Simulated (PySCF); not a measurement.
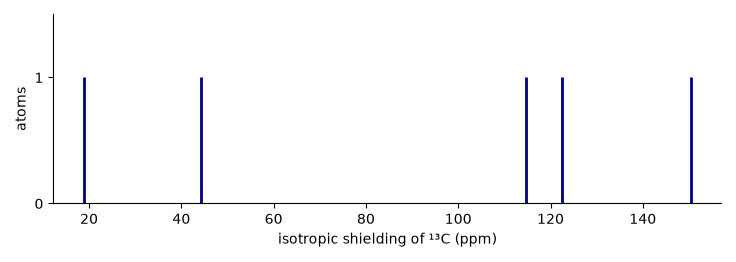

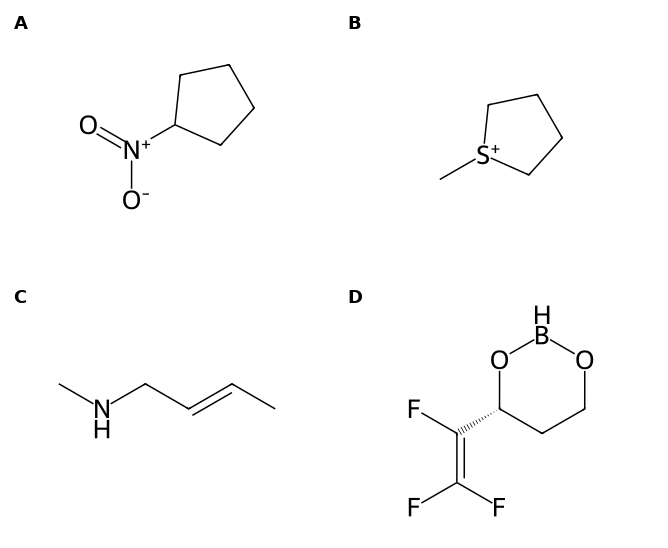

The sticks are computed shieldings of one of the molecules, for one fixed geometry (GFN2-xTB) without averaging over rotations. Low shielding means a high chemical shift. Method: GIAO PBE0/pcSseg-1 NMR shielding, non-relativistic, gas phase (PySCF 2.14.0).

Which molecule gives this pattern?

D, `FC(F)=C(F)[C@H]1CCOBO1`. Its 5 C atoms give lines at 18.8, 44.3, 114.7, 122.5, 150.5 ppm.

The geometry is semi-empirical. Around B such bond lengths and angles can be off by a tenth of an ångström or more and by several degrees, and values that hang on the shape move with them.

Timing: 4 timed runs behind this (PBE0/pcSseg-1 NMR shielding; inputs of 17 atoms) took 15 to 29 s of wall time each, on one thread (processor not recorded).
